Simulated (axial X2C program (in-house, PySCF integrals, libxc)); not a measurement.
## Run report: ReCl, relativistic diatomic calculation

System: ReCl, single determinant with M_S = 3 and |Λ| = 0.
Method: PBE0, spin-free X2C-1e, Re dyall-cv3z, Cl dyall-av3z (cores contracted) (axial X2C program (in-house, PySCF integrals, libxc)).

Input file:
```
{"zs": [75, 17], "q": 0, "bas": ["dyall-cv3z", "dyall-av3z"], "levels": ["PBE0", "HF", "r2SCAN"], "cc": true, "r0": 2.3, "thr": -2.0, "nmax": 90, "npts": 10, "nst": 2, "ntry": 6}
```

The line is the task of a batch: nuclear charges, charge, bases, the levels to run, a first guess of the distance and further settings. This report covers PBE0 without spin-orbit coupling. The log is that of the reference distance 2.355 Å.

Hardware: 1 thread of Intel Xeon @ 2.50GHz (Skylake/Cascade Lake), 16 GiB of memory available, shared host.

The run was one of a batch that the task file lists, launched with:
```bash
python <driver script> task.json out
```

The program's output:
```
spin-free X2C-1e  PBE0
basis functions 247  fitting functions 1200  grid points 5080
iter        total energy     max residual
   1     -17148.980841706     1.21e+02
   2     -17150.647592473     1.11e+02
   3     -17151.792533773     9.40e+01
   4     -17152.881041852     7.43e+01
   5     -17154.644791110     1.66e+01
   6     -17154.904219230     7.69e+00
   7     -17154.989158256     1.17e+01
   8     -17155.047971024     3.93e+00
   9     -17155.075953764     1.27e+00
  10     -17155.085789457     1.01e+00
  11     -17155.091781495     1.22e+00
  12     -17155.093878633     8.19e-01
  13     -17155.094684657     3.42e-01
  14     -17155.094976340     1.93e-01
  15     -17155.095091795     2.71e-01
  16     -17155.095143208     1.23e-01
  17     -17155.095167828     6.49e-02
  18     -17155.095175535     4.26e-02
  19     -17155.095178137     1.92e-02
  20     -17155.095179167     1.26e-02
  21     -17155.095179599     5.35e-03
  22     -17155.095179784     4.07e-03
  23     -17155.095179847     3.31e-03
  24     -17155.095179868     1.53e-03
  25     -17155.095179876     1.50e-03
  26     -17155.095179879     4.27e-04
  27     -17155.095179880     3.30e-04
  28     -17155.095179880     8.41e-05
  29     -17155.095179880     8.45e-05
  30     -17155.095179880     4.17e-05
  31     -17155.095179880     2.82e-05
  32     -17155.095179880     5.32e-06
converged
one-electron -24108.67656129  Coulomb 7031.97701092  exact exchange -89.79639072  xc functional -275.09645489  nuclear repulsion 286.49721610
```

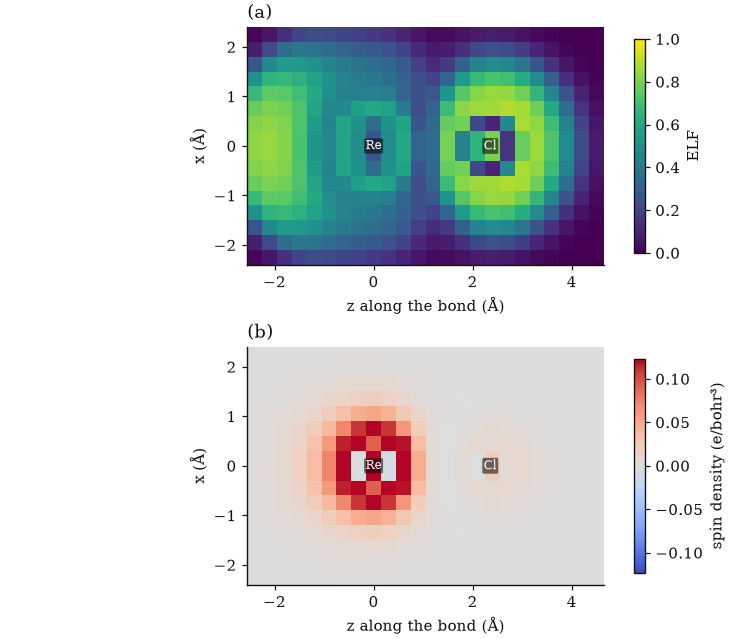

Figure 1. (a) electron localisation function; (b) spin density, in a plane that holds the axis, at 2.35 Å, on points 0.3 Å apart (one half computed, the other mirrored); the structure near the nuclei is finer than these points.

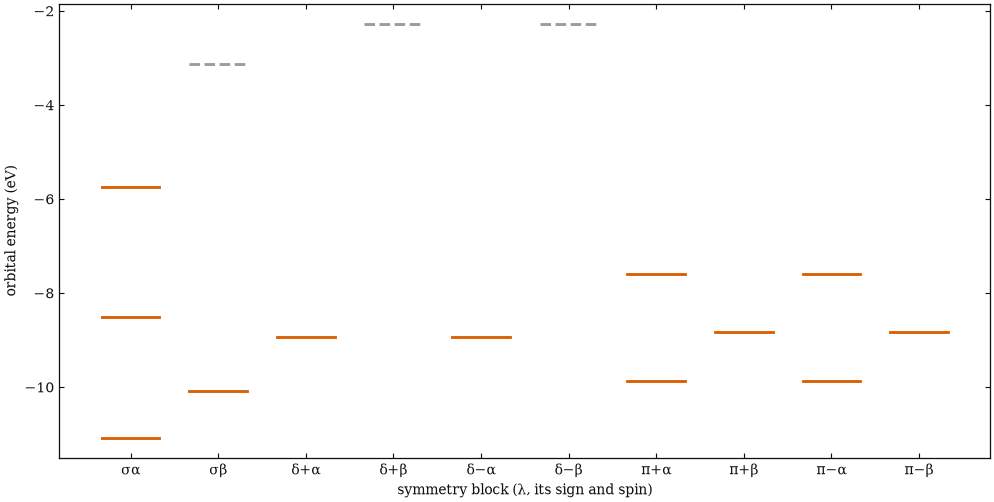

Figure 2. Orbital energies near the frontier at 2.35 Å, filled (solid) and empty (dashed); a label such as π−α means λ = −1 and α spin. The highest filled orbital (σα; 31 % Re p, 24 % Re s) lies at −5.74 eV, the lowest empty one (σβ; 54 % Re s, 31 % Re d) at −3.13 eV.

Outcome:

- outcome: not converged in a step after the SCF shown
- largest ⟨S²⟩ along the curve: 12.01
- wall time: 12 s
- peak memory: 0.9 GiB

What went wrong:

The SCF whose log is shown converged, but a later step did not. The run therefore gave no full result.
